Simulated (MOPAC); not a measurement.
# SiNH4O2F (SMILES N[Si](O)(O)F): MNDOD

What is the adiabatic ionisation energy of SiNH4O2F at MNDOD? 

Program for the calculation: MOPAC 23.2.5.

7 further runs of the same task are left out: 1 that didn't finish, 6 set aside as unsound or not needed.

**1. Starting point**

SiNH4O2F has 9 atoms, charge 0, and is taken as a singlet. As SMILES, `N[Si](O)(O)F`. All atoms were displaced at random from a relaxed shape. The run starts from this shape.

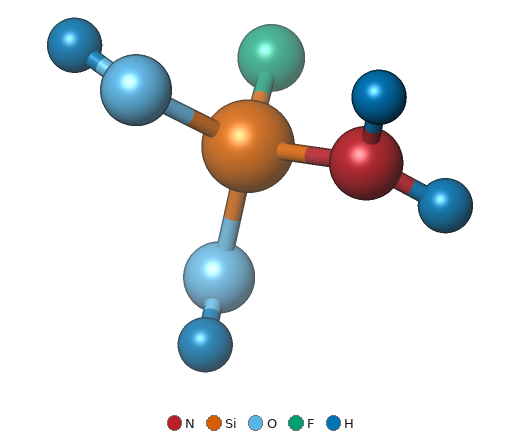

Viewed from a chosen angle; nitrogen red, silicon orange, oxygen blue, fluorine teal, hydrogen blue.

**2. A structure relaxation at MNDOD**

The input, calc.mop:

```
PRECISE CYCLES=300 GNORM=0.02 DISP BONDS MNDOD AUX(PRECISION=9) THREADS=1

N[Si](O)(O)F
N -0.621307 1 0.420683 1 -1.152548 1
Si 0.297454 1 0.100647 1 0.245951 1
O 0.797318 1 -1.436016 1 0.057588 1
O -0.608204 1 0.371756 1 1.564387 1
F 1.545837 1 0.987477 1 0.462084 1
H -1.154312 1 1.265383 1 -1.270282 1
H -0.303876 1 0.043639 1 -2.052750 1
H 1.581326 1 -1.688287 1 0.532882 1
H -1.444139 1 -0.070484 1 1.595338 1
```

Run with:

```console
$ mopac calc.mop
```

calc.out:

```text
MOPAC v23.2.5
MNDOD CALCULATION RESULTS
[...]
 *  GNORM      - EXIT WHEN GRADIENT NORM DROPS BELOW 0.020
[...]
           Empirical Formula: H4 N O2 Si F  =     9 atoms
      MOLECULAR POINT GROUP   :   C1
[...]
 CYCLE:     1 TIME:   0.004 TIME LEFT:  2.00D  GRAD.:   276.960 HEAT: -228.3105
[...]
 CYCLE:    71 TIME:   0.004 TIME LEFT:  2.00D  GRAD.:     0.017 HEAT: -255.5037
[...]
     SCF FIELD WAS ACHIEVED
[...]
                              SUM =       -255.50369 KCAL/MOL = FINAL HEAT OF FORMATION
          TOTAL ENERGY            =      -1480.12531 EV
          ELECTRONIC ENERGY       =      -3917.16488 EV
          CORE-CORE REPULSION     =       2437.03957 EV
          COSMO AREA              =        111.83 SQUARE ANGSTROMS
          COSMO VOLUME            =         97.26 CUBIC ANGSTROMS
          GRADIENT NORM           =          0.01676          =       0.00559 PER ATOM
          IONIZATION POTENTIAL    =         11.344190 EV
          HOMO LUMO ENERGIES (EV) =        -11.344  1.380
          NO. OF FILLED LEVELS    =         16
          MOLECULAR WEIGHT        =         97.1210         POINT GROUP:  C1
[...]
                             CARTESIAN COORDINATES
   1    N       -0.588373170     0.469930503    -1.235853203
   2   Si        0.278602953     0.086772056     0.230775398
   3    O        0.817188014    -1.525746401     0.115400565
   4    O       -0.675528289     0.362726896     1.612721369
   5    F        1.619663851     1.087107034     0.467576556
   6    H       -1.241066242     1.224573960    -1.314024506
   7    H       -0.374114518     0.084956104    -2.134048462
   8    H        1.649380676    -1.887257845     0.371337231
   9    H       -1.509921708    -0.021440584     1.825822990
           Empirical Formula: H4 N O2 Si F  =     9 atoms
      MOLECULAR POINT GROUP   :   C1
[...]
              NET ATOMIC CHARGES AND DIPOLE CONTRIBUTIONS
  ATOM NO.   TYPE          CHARGE      No. of ELECS.   s-Pop       p-Pop       d-Pop
    1          N          -0.582768        5.5828     1.49077     4.09200
    2         Si           0.980570        3.0194     0.78905     1.51330     0.71708
    3          O          -0.490443        6.4904     1.74331     4.74714
    4          O          -0.476690        6.4767     1.74474     4.73195
    5          F          -0.311918        7.3119     1.82892     5.48300
    6          H           0.184395        0.8156     0.81561
    7          H           0.185668        0.8143     0.81433
    8          H           0.256588        0.7434     0.74341
    9          H           0.254597        0.7454     0.74540
 DIPOLE           X         Y         Z       TOTAL
 POINT-CHG.    -1.092    -0.964    -0.495     1.538
 HYBRID        -0.178    -0.097    -0.411     0.459
 SUM           -1.270    -1.060    -0.907     1.887
[...]
 * JOB ENDED NORMALLY *
[...]
```

It took 0.32 s on 1 thread of Arm Neoverse N1, shared host.

Step by step:

| step | energy from the first frame kept (eV) | largest force (eV/Å) |
| --- | --- | --- |
| 0 | 0.0000 | 8.6209 |
| 3 | -1.0004 | 1.5042 |
| 6 | -1.1350 | 0.7616 |
| 9 | -1.1599 | 0.6332 |
| 12 | -1.1727 | 0.3298 |
| 15 | -1.1769 | 0.0490 |
| 18 | -1.1779 | 0.0356 |
| 21 | -1.1785 | 0.0244 |
| 24 | -1.1788 | 0.0113 |
| 27 | -1.1789 | 0.0154 |
| 30 | -1.1790 | 0.0064 |
| 33 | -1.1790 | 0.0094 |
| 36 | -1.1791 | 0.0062 |
| 39 | -1.1791 | 0.0047 |
| 42 | -1.1791 | 0.0124 |
| 45 | -1.1792 | 0.0055 |
| 48 | -1.1792 | 0.0040 |
| 51 | -1.1792 | 0.0007 |
| 54 | -1.1792 | 0.0030 |
| 57 | -1.1792 | 0.0024 |
| 60 | -1.1792 | 0.0027 |
| 63 | -1.1792 | 0.0039 |
| 66 | -1.1792 | 0.0010 |
| 69 | -1.1792 | 0.0006 |
| 70 | -1.1792 | 0.0005 |

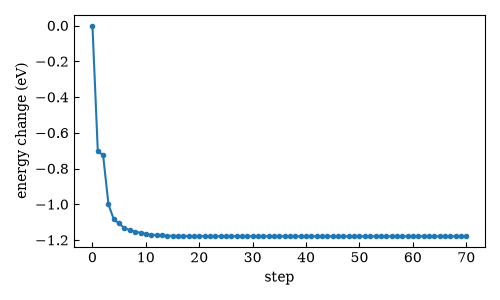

Energy along the run.

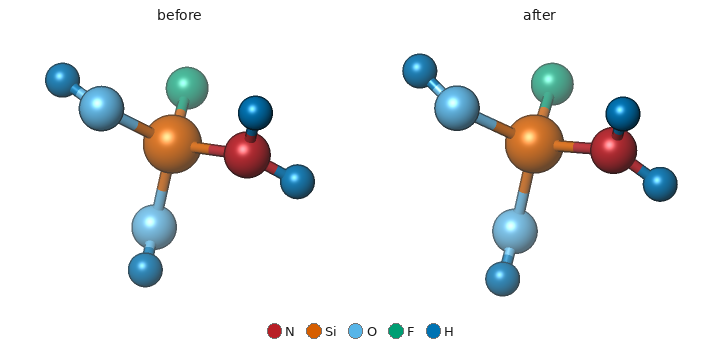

Before and after, at one scale.

After the run. Bond lengths: N1–Si2 1.746 Å, Si2–O3 1.704 Å, Si2–O4 1.702 Å, Si2–F5 1.690 Å, N1–H6 1.001 Å, N1–H7 1.000 Å, O3–H8 0.943 Å, O4–H9 0.943 Å. Some angles: N1–Si2–O3 107.9°, N1–Si2–O4 111.6°, N1–Si2–F5 112.4°, O3–Si2–O4 112.7°, O3–Si2–F5 108.6°, O4–Si2–F5 103.6°, Si2–N1–H6 123.7°, Si2–N1–H7 124.3°, Si2–O3–H8 128.6°, Si2–O4–H9 127.8°.

**3. The doublet cation: a structure relaxation at MNDOD**

The input, fh4no2si.mop:

```
MNDOD GNORM=0.05 CYCLES=300 CHARGE=1 DISP UHF AUX(PRECISION=9) THREADS=1
job FH4NO2Si

N -0.588373 1 0.469931 1 -1.235853 1
Si 0.278603 1 0.086772 1 0.230775 1
O 0.817188 1 -1.525746 1 0.115401 1
O -0.675528 1 0.362727 1 1.612721 1
F 1.619664 1 1.087107 1 0.467577 1
H -1.241066 1 1.224574 1 -1.314025 1
H -0.374115 1 0.084956 1 -2.134048 1
H 1.649381 1 -1.887258 1 0.371337 1
H -1.509922 1 -0.021441 1 1.825823 1
```

Run with:

```console
$ mopac fh4no2si.mop
```

fh4no2si.out:

```text
MOPAC v23.2.5
MNDOD CALCULATION RESULTS
[...]
 *  GNORM      - EXIT WHEN GRADIENT NORM DROPS BELOW 0.050
[...]
           Empirical Formula: H4 N O2 Si F  =     9 atoms
      MOLECULAR POINT GROUP   :   C1
[...]
 CYCLE:     1 TIME:   0.008 TIME LEFT:  2.00D  GRAD.:   214.581 HEAT: -10.03378
[...]
 CYCLE:   122 TIME:   0.004 TIME LEFT:  2.00D  GRAD.:     0.054 HEAT: -34.22413
[...]
     SCF FIELD WAS ACHIEVED
[...]
                              SUM =        -34.22413 KCAL/MOL = FINAL HEAT OF FORMATION
          TOTAL ENERGY            =      -1470.52991 EV
          ELECTRONIC ENERGY       =      -3877.18040 EV
          CORE-CORE REPULSION     =       2406.65048 EV
          COSMO AREA              =        114.57 SQUARE ANGSTROMS
          COSMO VOLUME            =        100.21 CUBIC ANGSTROMS
          GRADIENT NORM           =          0.05415          =       0.01805 PER ATOM
          IONIZATION POTENTIAL    =         18.906562 EV
          ALPHA SOMO LUMO (EV)    =        -18.962 -5.472
          BETA  SOMO LUMO (EV)    =        -18.907 -7.681
          NO. OF ALPHA ELECTRONS  =         16
          NO. OF BETA  ELECTRONS  =         15
          MOLECULAR WEIGHT        =         97.1210         POINT GROUP:  C1
[...]
                             CARTESIAN COORDINATES
   1    N       -0.543748562     0.516315467    -1.304598566
   2   Si        0.379812751     0.032351650     0.429932607
   3    O        0.859081087    -1.530073331     0.171775778
   4    O       -0.836813243     0.325426709     1.504729875
   5    F        1.549207091     1.210695726     0.427007196
   6    H       -0.312290932     1.305142124    -1.891845917
   7    H       -1.324883269     0.009161240    -1.694808436
   8    H        1.639233829    -1.969833509    -0.141300662
   9    H       -1.396817545    -0.200000494     2.063797999
           Empirical Formula: H4 N O2 Si F  =     9 atoms
      MOLECULAR POINT GROUP   :   C1
[...]
              NET ATOMIC CHARGES AND DIPOLE CONTRIBUTIONS
  ATOM NO.   TYPE          CHARGE      No. of ELECS.   s-Pop       p-Pop       d-Pop
    1          N          -0.077741        5.0777     1.60561     3.47214
    2         Si           1.108170        2.8918     0.76446     1.43575     0.69162
    3          O          -0.451219        6.4512     1.72147     4.72975
    4          O          -0.433865        6.4339     1.72079     4.71307
    5          F          -0.238845        7.2388     1.82480     5.41404
    6          H           0.223657        0.7763     0.77634
    7          H           0.219952        0.7800     0.78005
    8          H           0.322438        0.6776     0.67756
    9          H           0.327453        0.6725     0.67255
 DIPOLE           X         Y         Z       TOTAL
 POINT-CHG.    -2.618    -1.269    -3.356     4.442
 HYBRID        -0.210    -0.229    -0.694     0.761
 SUM           -2.829    -1.499    -4.051     5.163
[...]
                    (S**2)  =    0.756141
[...]
 * JOB ENDED NORMALLY *
[...]
```

It took 0.67 s on 1 thread of Arm Neoverse N1, shared host.

Steps, from the record of the run:

| step | energy from the first frame kept (eV) | largest force (eV/Å) |
| --- | --- | --- |
| 0 | 0.0000 | 7.9436 |
| 5 | -0.9111 | 0.8797 |
| 10 | -0.9943 | 0.4311 |
| 15 | -1.0241 | 0.1449 |
| 20 | -1.0330 | 0.0755 |
| 25 | -1.0348 | 0.0620 |
| 30 | -1.0354 | 0.0071 |
| 35 | -1.0354 | 0.0076 |
| 40 | -1.0355 | 0.0029 |
| 45 | -1.0354 | 0.0137 |
| 50 | -1.0356 | 0.0098 |
| 55 | -1.0359 | 0.0144 |
| 60 | -1.0366 | 0.0167 |
| 65 | -1.0384 | 0.0108 |
| 70 | -1.0411 | 0.1521 |
| 75 | -1.0425 | 0.0578 |
| 80 | -1.0462 | 0.1015 |
| 85 | -1.0472 | 0.0640 |
| 90 | -1.0479 | 0.0504 |
| 95 | -1.0487 | 0.0184 |
| 100 | -1.0489 | 0.0283 |
| 105 | -1.0490 | 0.0112 |
| 110 | -1.0490 | 0.0024 |
| 115 | -1.0489 | 0.0828 |
| 120 | -1.0490 | 0.0058 |
| 121 | -1.0490 | 0.0016 |

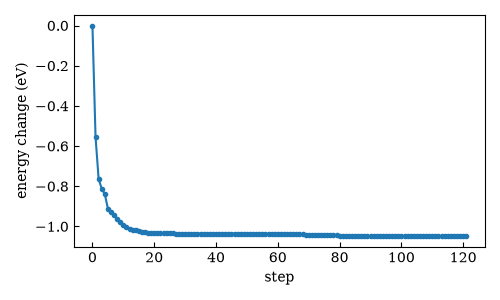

Energy along the run.

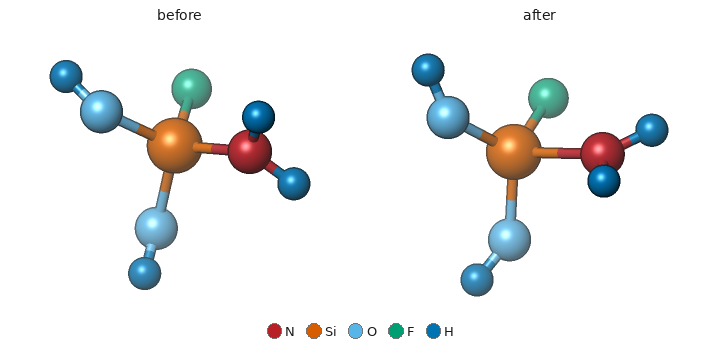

Before and after, at one scale.

After the run. Bond lengths: N1–Si2 2.024 Å, Si2–O3 1.655 Å, Si2–O4 1.650 Å, Si2–F5 1.660 Å, N1–H6 1.010 Å, N1–H7 1.010 Å, O3–H8 0.949 Å, O4–H9 0.950 Å. Some angles: N1–Si2–O3 103.0°, N1–Si2–O4 100.3°, N1–Si2–F5 98.6°, O3–Si2–O4 118.9°, O3–Si2–F5 117.8°, O4–Si2–F5 113.2°, Si2–N1–H6 125.5°, Si2–N1–H7 124.3°, Si2–O3–H8 136.7°, Si2–O4–H9 136.1°.

**4. Summary of results**

Level: MNDOD.

| quantity | value |
| --- | --- |
| run 1, MNDOD: total energy at the end | -54.39360 Eh |
| run 1, MNDOD: dipole moment | 1.89 D |
| run 1, MNDOD: HOMO energy | -11.34 eV |
| run 1, MNDOD: LUMO energy | 1.38 eV |
| run 1, MNDOD: HOMO–LUMO gap | 12.72 eV |
| run 1, MNDOD: heat of formation | -255.5 kcal/mol |
| doublet cation: total energy at the end | -54.04098 Eh |
| doublet cation: HOMO energy (over α and β) | -18.91 eV |
| doublet cation: LUMO energy (over α and β) | -7.68 eV |
| doublet cation: heat of formation | -34.2 kcal/mol |
| doublet cation: ⟨S²⟩ | 0.756 |
| adiabatic ionisation energy (to the doublet cation, no zero-point term) | 9.596 eV |

In words: The adiabatic ionisation energy (to the doublet cation, no zero-point term) is 9.60 eV (221 kcal/mol). The optimisation (run 1, MNDOD) took 70 steps and changed the energy by -1.179 eV. The optimisation (doublet cation) took 121 steps and changed the energy by -1.049 eV.
